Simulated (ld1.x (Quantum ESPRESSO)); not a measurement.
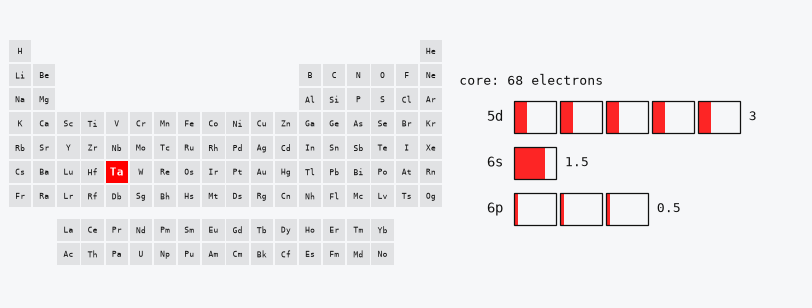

*Left, the place of tantalum in the periodic table; right, the valence shells of the reference configuration: a box for each of the 2l + 1 orbitals, shaded by the share of the shell that is filled, with the electron count at the right.*

Pseudopotential generation for Ta

- system: tantalum (Ta, Z = 73), core [Xe] 4f14, reference valence 5d3 6s1.5 6p0.5, valence charge 5.
- method: ultrasoft potential, PBE, scalar-relativistic, made with ld1.x (Quantum ESPRESSO) 7.5

## The input
```
 &input
   title='Ta', zed=73., rel=1, dft='PBE', iswitch=3,
   config='[Xe] 4f14 5d3 6s1.5 6p0.5',
   nld=3, rlderiv=3.95, eminld=-2.0, emaxld=5.0, deld=0.02
 /
 &inputp
   pseudotype=3, tm=.true., lloc=-1, rcloc=1.95,
   nlcc=.true., new_core_ps=.true., rcore=1.55,
   which_augfun='PSQ', rmatch_augfun=1.60,
   file_pseudopw='Ta.UPF', file_wfcaegen='ae.wfc', file_wfcncgen='nc.wfc', file_beta='beta', file_chi='chi', file_wfcusgen='us.wfc'
 /
6
6S  1  0   1.50   0.00  2.35  2.60  0.0
6S  1  0   0.00   0.35  2.35  2.60  0.0
6P  2  1   0.50   0.00  2.95  3.65  0.0
6P  2  1   0.00   1.15  2.95  3.65  0.0
5D  3  2   3.00   0.00  1.45  1.70  0.0
5D  3  2   0.00   1.25  1.45  1.70  0.0
 &test
   configts(1)='5d3 6s1.5 6p0.5'
 /
```

Run as:
```bash
ld1.x < Ta.in > Ta.out
```

## The program's output
```
     Program LD1 v.7.5
     --------------------------- All-electron run ----------------------------

     Ta
     scalar relativistic calculation

     atomic number is 73.00
     dft =PBE   lsd =0 sic =0 latt =0  beta=0.20 tr2=1.0E-14
     Exchange-correlation= PBE
                           (   1   4   3   4   0   0   0)
     mesh =1273 r(mesh) = 100.43799 a.u. xmin = -7.00 dx = 0.01250
     1 Ry =  13.60569312 eV, c = 137.03599908

     n l     nl                  e(Ry)          e(Ha)          e(eV)
     1 0     1S 1( 2.00)     -4951.8187     -2475.9093    -67372.9251
     2 0     2S 1( 2.00)      -850.8124      -425.4062    -11575.8928
     2 1     2P 1( 6.00)      -745.5340      -372.7670    -10143.5066
     3 0     3S 1( 2.00)      -194.9514       -97.4757     -2652.4496
     3 1     3P 1( 6.00)      -163.6438       -81.8219     -2226.4878
     4 0     4S 1( 2.00)       -39.7935       -19.8967      -541.4181
     4 1     4P 1( 6.00)       -29.5256       -14.7628      -401.7159
     3 2     3D 1(10.00)      -127.1383       -63.5692     -1729.8049
     5 0     5S 1( 2.00)        -5.4232        -2.7116       -73.7861
     5 1     5P 1( 6.00)        -2.9535        -1.4767       -40.1838
     4 2     4D 1(10.00)       -16.3884        -8.1942      -222.9756
     4 3     4F 1(14.00)        -1.8732        -0.9366       -25.4858
     5 2     5D 1( 3.00)        -0.3134        -0.1567        -4.2641
     6 0     6S 1( 1.50)        -0.4372        -0.2186        -5.9490
     6 1     6P 1( 0.50)        -0.1299        -0.0650        -1.7678

     final scf error:  8.5E-15 reached in  28 iterations

     Etot =  -31208.976481 Ry,  -15604.488240 Ha, -424619.756679 eV

     Ekin =   34296.117785 Ry,   17148.058892 Ha,  466622.453888 eV
     Encl =  -77079.501305 Ry,  -38539.750652 Ha,-1048720.040825 eV
     Eh   =   12204.529524 Ry,    6102.264762 Ha,  166051.083420 eV
     Exc  =    -630.122485 Ry,    -315.061243 Ha,   -8573.253163 eV

     normalization and overlap integrals

     s(1S/1S) =  1.000000  <r> =   0.0187  <r2> =    0.0005  r(max) =   0.0116
     s(2S/2S) =  1.000000  <r> =   0.0789  <r2> =    0.0074  r(max) =   0.0670
     s(2P/2P) =  1.000000  <r> =   0.0706  <r2> =    0.0061  r(max) =   0.0549
     s(3S/3S) =  1.000000  <r> =   0.2048  <r2> =    0.0479  r(max) =   0.1891
     s(3P/3P) =  1.000000  <r> =   0.2049  <r2> =    0.0487  r(max) =   0.1868
     s(4S/4S) =  1.000000  <r> =   0.4587  <r2> =    0.2376  r(max) =   0.4262
     s(4P/4P) =  1.000000  <r> =   0.4877  <r2> =    0.2706  r(max) =   0.4480
     s(3D/3D) =  1.000000  <r> =   0.1856  <r2> =    0.0404  r(max) =   0.1529
     s(5S/5S) =  1.000000  <r> =   1.1001  <r2> =    1.3610  r(max) =   0.9847
     s(5P/5P) =  1.000000  <r> =   1.2936  <r2> =    1.9011  r(max) =   1.1298
     s(4D/4D) =  1.000000  <r> =   0.5231  <r2> =    0.3173  r(max) =   0.4593
     s(4F/4F) =  1.000000  <r> =   0.6394  <r2> =    0.5209  r(max) =   0.4424
     s(5D/5D) =  1.000000  <r> =   2.2181  <r2> =    6.0602  r(max) =   1.5833
     s(6S/6S) =  1.000000  <r> =   3.2623  <r2> =   12.1405  r(max) =   2.7443
     s(6P/6P) =  1.000000  <r> =   4.8442  <r2> =   27.4614  r(max) =   3.7983

     ------------------------ End of All-electron run ------------------------

     --------------------- Generating US pseudopotential ---------------------

      Generating local potential from pseudized AE potential:
      Matching radius rcloc =   1.9500

      Local pseudo, rcloc= 1.934 Estimated cut-off energy=     6.69 Ry

      Computing core charge for nlcc:

       r > 1.56 : true rho core
      Core charge pseudized with two Bessel functions
      Integrated core pseudo-charge :  16.26
      Wfc-us  6S rcutus= 2.610  Estimated cut-off energy=     6.38 Ry
      Wfc-us  6S rcutus= 2.610  Estimated cut-off energy=     7.52 Ry
      Wfc-us  6P rcutus= 3.613  Estimated cut-off energy=     5.67 Ry

 %%%%%%%%%%%%%%%%%%%%%%%%%%%%%%%%%%%%%%%%%%%%%%%%%%%%%%%%%%%%%%%%%%%%%%%%%%%%%%
     Error in routine find_q (1):
     problem finding q
 %%%%%%%%%%%%%%%%%%%%%%%%%%%%%%%%%%%%%%%%%%%%%%%%%%%%%%%%%%%%%%%%%%%%%%%%%%%%%%

     stopping ...
```

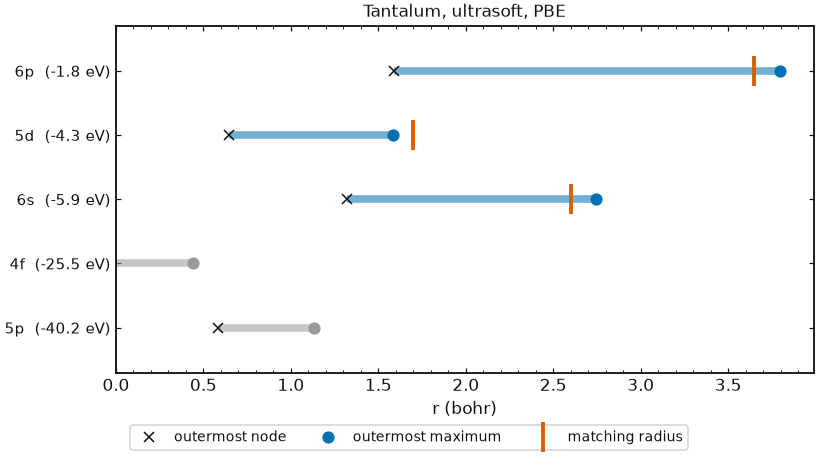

*Outer shells of the all-electron reference atom: each bar runs from the outermost node (or the nucleus) to the outermost maximum of u(r); the tick is the radius chosen for the pseudo-wave. Shells without a tick have no pseudo-wave of their own. Levels, nodes and maxima are from ld1.x, scalar-relativistic.*

- Radii against the shells: 6s: 2.60 bohr, between node and maximum; 5d: 1.70 bohr, outside the maximum; 6p: 3.65 bohr, between node and maximum.

## Outcome

- outcome: ended with an error
- hardware: 1 CPU thread, shared host

## What went wrong

The generator stopped with the message “find_q: problem finding q”. In words: no Bessel wave vectors were found that match the logarithmic derivative at the chosen radius.

Timing: the run behind this lasted 0.12 s of wall time on one thread (processor not recorded).
